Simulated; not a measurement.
**PH2 (SMILES [PH2]): U-wB97M-V/6-31G(d) (spherical functions)**

Aim: the electronic atomisation energy of PH2 at U-wB97M-V/6-31G* (spherical functions), from 3 runs. 

The results are computed with an electronic-structure code.

39 further runs of the same task are left out: 39 set aside as unsound or not needed.

**1. Starting point**

PH2: 3 atoms, total charge 0, spin state doublet. SMILES: `[PH2]`. The shape is that of a PBE0-D4/def2-TZVP optimisation.

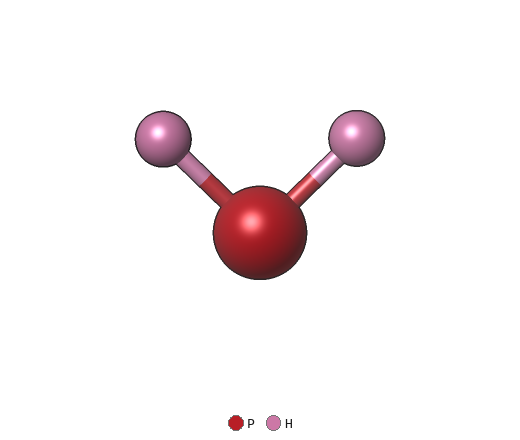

Viewed from a chosen angle; phosphorus red, hydrogen pink.

**2. A single-point energy at U-wB97M-V/6-31G(d) (spherical functions)**

File job.yaml:

```yaml
crystal:
  periodic: [false, false, false]
  atoms:
    - {symbol: P, position_ang: [0.525730, -0.309370, 0.258210]}
    - {symbol: H, position_ang: [0.114640, 1.051490, 0.176750]}
    - {symbol: H, position_ang: [-0.640370, -0.742120, -0.434970]}
basis:
  gaussian: {orbitals: 6-31G_st_-spherical.json}
magnetization: {spin_polarized: true, initial_magnetization: 1}
hamiltonian: {xc: {name: wB97M-V}}
accuracy: high
```

The basis set 6-31G* is read from a file made from the Basis Set Exchange's data (not shown).

Launch:

```console
dft run job.yaml --threads 1 --pin off --max-ram 3480MiB --events-out events.jsonl --progress --plain --runs-dir runs
```

Standard output:

```text
Warning: RAYON_NUM_THREADS=1 ignored (pool sized by the plan → 1); use --threads N
Functional definition: wB97M-V
  name "wB97M-V"
  parameter omega = 0.3/bohr
  parameter cx = 0.15
  parameter cx01 = 1.007
  parameter cx10 = 0.259
  parameter css00 = 0.443
  parameter css04 = -1.437
  parameter css10 = -4.535
  parameter css20 = -3.390
  parameter css43 = 4.278
  parameter cos00 = 1.000
  parameter cos10 = 1.358
  parameter cos20 = 2.924
  parameter cos21 = -8.812
  parameter cos60 = -1.390
  parameter cos61 = 9.142
  parameter b = 6.0
  parameter c = 0.01
  gx(w, u) = 1 - cx + cx01*u + cx10*w
  gss(w, u) = css00 + css04*u^4 + css10*w + css20*w^2 + css43*w^4*u^3
  gos(w, u) = cos00 + cos10*w + (cos20 + cos21*u)*w^2 + (cos60 + cos61*u)*w^6
  exchange = spin_sum(e_x_unif_sr(omega)*gx(b97_w, b97_u_x)) + cx*exact_x_sr(omega) + exact_x_lr(omega)
  correlation = spin_sum(e_c_pw_mod_same_spin*gss(b97_w, b97_u_same))
      + integral(e_c_pw_mod_opposite_spin*gos(b97_w_opposite, b97_u_opposite)) + vv10(b, c)
380 factors; integrals over basis functions are off by at most 3.4e-9 eV
148 factors; integrals over basis functions are off by at most 2.0e-9 eV
mean field evaluation 1: about -9318.3082 eV, gradient 3.2e0 eV
mean field evaluation 2: about -9318.4047 eV, gradient 1.0e0 eV
mean field evaluation 4: about -9318.4502 eV, gradient 3.6e-1 eV
mean field evaluation 8: about -9318.4519 eV, gradient 5.1e-3 eV
mean field evaluation 16: about -9318.4519 eV, gradient 8.5e-7 eV
mean field -9318.45188256 eV, -342.4467904106 hartree, gradient 1.9e-8 eV, S^2 0.752175; 0 other end points of the search recorded, 0 dependent functions left out
reference -9318.45188511 eV, -342.4467905043 hartree; 9, 8 occupied and 13, 14 virtual orbitals, 380 factors
Total energy: -9318.45188511 eV, -342.4467905043 hartree
```

It took 13 s on 1 thread of Arm Neoverse V1, shared host; peak memory 0.31 GiB.

**3. The H atom at the same level**

File input.yaml:

```yaml
crystal:
  periodic: [false, false, false]
  atoms:
    - {symbol: H, position_ang: [0.000000, 0.000000, 0.000000]}
basis:
  gaussian: {orbitals: "6-31G*"}
magnetization: {spin_polarized: true, initial_magnetization: 1}
hamiltonian: {xc: {name: wB97M-V}}
accuracy: high
```

Launch:

```console
dft run input.yaml --threads 1 --pin off --max-ram 3480MiB --events-out events.jsonl --progress --plain --runs-dir runs
```

Standard output:

```text
Warning: RAYON_NUM_THREADS=1 ignored (pool sized by the plan → 1); use --threads N
[... 19 set-up lines as earlier in the session ...]
  gx(w, u) = 1 - cx + cx01*u + cx10*w
  gss(w, u) = css00 + css04*u^4 + css10*w + css20*w^2 + css43*w^4*u^3
  gos(w, u) = cos00 + cos10*w + (cos20 + cos21*u)*w^2 + (cos60 + cos61*u)*w^6
[... 2 set-up lines as earlier in the session ...]
      + integral(e_c_pw_mod_opposite_spin*gos(b97_w_opposite, b97_u_opposite)) + vv10(b, c)
3 factors; integrals over basis functions are off by at most 5.4e-10 eV
3 factors; integrals over basis functions are off by at most 5.2e-10 eV
mean field evaluation 1: about -13.3641 eV, gradient 1.9e-2 eV
mean field evaluation 2: about -13.3630 eV, gradient 2.1e-2 eV
mean field evaluation 4: about -13.3630 eV, gradient 1.4e-7 eV
mean field evaluation 8: about -13.3630 eV, gradient 3.2e-8 eV
mean field -13.36299245 eV, -0.4910809148 hartree, gradient 3.2e-8 eV, S^2 0.750000; 0 other end points of the search recorded, 0 dependent functions left out
reference -13.36299388 eV, -0.4910809675 hartree; 1, 0 occupied and 1, 2 virtual orbitals, 3 factors
Total energy: -13.36299388 eV, -0.4910809675 hartree
```

Wall time 0.54 s (1 thread of Arm Neoverse V1, shared host); peak memory 0.1 GiB.

**4. The P atom, same level**

File run.yaml:

```yaml
basis:
  gaussian:
    orbitals: 6-31G_st_-spherical.json
crystal:
  periodic: [false, false, false]
  atoms:
    - symbol: P
      position_ang: [0.000000, 0.000000, 0.000000]
magnetization:
  spin_polarized: true
  initial_magnetization: 3
hamiltonian:
  xc: {name: wB97M-V}
accuracy: high
```

The basis set 6-31G* is read from a file made from the Basis Set Exchange's data (not shown).

Run the same way, it converges to -341.21784 Eh (log not shown).

**5. What came out**

Level: U-wB97M-V/6-31G* (spherical functions).

| quantity | value |
| --- | --- |
| molecule: total energy | -342.44679 Eh |
| molecule: ⟨S²⟩ | 0.752 |
| H atom: total energy | -0.49108 Eh |
| H atom: ⟨S²⟩ | 0.750 |
| P atom: total energy | -341.21784 Eh |
| P atom: ⟨S²⟩ | 3.750 |
| electronic atomisation energy | 6.716 eV |

**Reading.** Taking the molecule apart into free atoms costs 6.72 eV (155 kcal/mol), before zero-point energy and without spin-orbit coupling.
